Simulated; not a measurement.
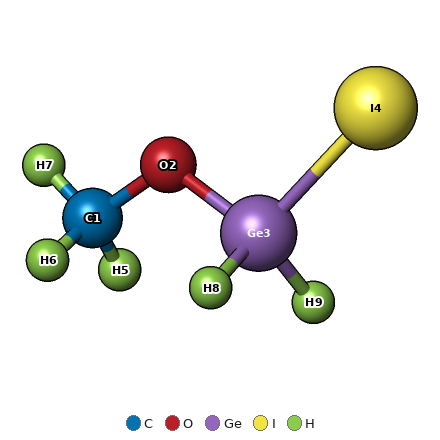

The system is CH₅GeIO (SMILES C[O][GeH2][I]) with the probe Li+; the picture shows it without the atoms that are moved over the map. The probe is moved over the molecule's main plane. First axis: x of the probe's Li atom. Second axis: y of the probe's Li atom. Nothing is relaxed (molecule and probe rigid). The scan uses a 13 × 11 grid. At 34 points there is no value (left out of the scan, as a rule where atoms come close). Points are written as (first, second). Energies: kJ/mol, counted from the lowest grid point. Energies and slopes of some neighbouring points disagree (a jump in structure or state, or too coarse a mesh). All numbers below come from RKS PBE-D4/def2-SVP.

Range: x of the probe's Li atom from −5.82 to 5.82 Å; y of the probe's Li atom from −4.85 to 4.85 Å.

**What landscape does the calculation give?**

The lowest grid point is at (0.00 Å, 1.94 Å) [nearest 1 O at 1.70 Å]. The highest grid point, (−3.88 Å, 0.00 Å) [nearest 1 H at 1.46 Å], lies 222 kJ/mol above the lowest.

| y of the probe's Li atom ↓, x of the probe's Li atom → | −5.82 | −4.85 | −3.88 | −2.91 | −1.94 | −0.97 | 0.00 | 0.97 | 1.94 | 2.91 | 3.88 | 4.85 | 5.82 |
| --- | --- | --- | --- | --- | --- | --- | --- | --- | --- | --- | --- | --- | --- |
| 4.85 | 190 | 187 | 182 | 175 | 168 | 160 | 154 | 151 | 150 | 154 | 162 | 170 | 177 |
| 3.88 | 190 | 184 | 175 | 162 | 145 | 128 | 117 | 112 | 112 | 121 | 139 | 158 | 171 |
| 2.91 | 189 | 178 | 161 | 144 | 104 | 60 | 47 | 60 | 74 | 94 | 114 | 139 | 162 |
| 1.94 | 187 | 170 | 190 | – | 134 | – | 0 | 56 | – | – | – | 129 | 151 |
| 0.97 | 188 | 172 | – | – | – | – | – | – | – | – | – | 143 | 141 |
| 0.00 | 191 | 172 | 222 | – | – | – | – | – | – | – | – | 142 | 132 |
| −0.97 | 194 | 177 | 172 | – | – | – | – | – | – | – | – | 102 | 130 |
| −1.94 | 197 | 186 | 171 | 171 | 181 | – | – | – | – | 149 | 100 | 113 | 144 |
| −2.91 | 199 | 195 | 184 | 171 | 165 | 170 | 215 | 198 | 150 | 134 | 128 | 144 | 164 |
| −3.88 | 200 | 200 | 196 | 191 | 182 | 169 | 162 | 161 | 162 | 162 | 164 | 171 | 178 |
| −4.85 | 200 | 201 | 200 | 199 | 195 | 188 | 183 | 182 | 183 | 183 | 183 | 184 | 185 |

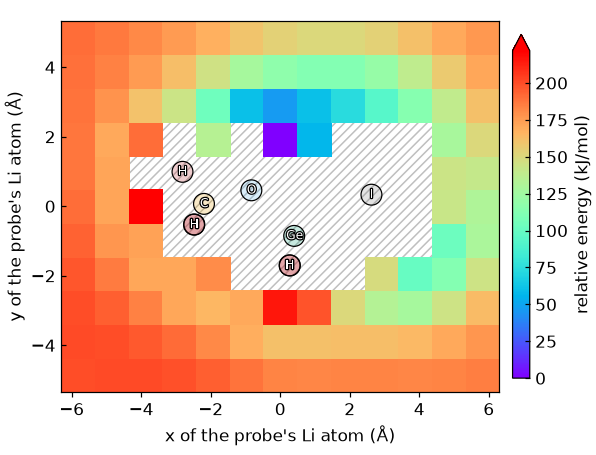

The picture shows one coloured cell a grid point, labelled circles for the molecule's atoms, projected on the plane, one colour for all values above the top of the scale, hatched blanks where no value was computed.

Each point was launched as `dft run input.yaml --threads 1 --pin off --max-ram 2560MiB --backend cpu --events-out ev --progress --plain --runs-dir out`. The whole map (109 points run) took 8.1 min on 1 thread of Intel(R) Xeon(R) Platinum 8488C (Sapphire Rapids), on a shared host.
